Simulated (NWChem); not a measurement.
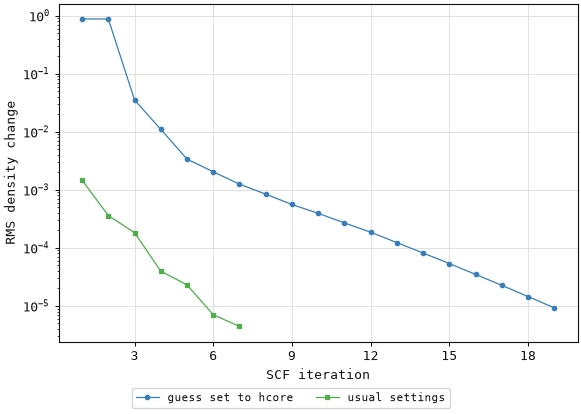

Two SCF runs that differ in one setting.
C$_{4}$H$_{7}$ (SMILES [CH2]C1CC1), multiplicity 2; NWChem, UKS REVPBE0, x2c-TZVPall.

How did each SCF end?

“usual settings” converged in 7 iterations. “guess set to hcore” converged in 19 iterations. A core-Hamiltonian guess ignores the electrons' repulsion and starts much further from the solution. Both end at the same energy within 1 meV.
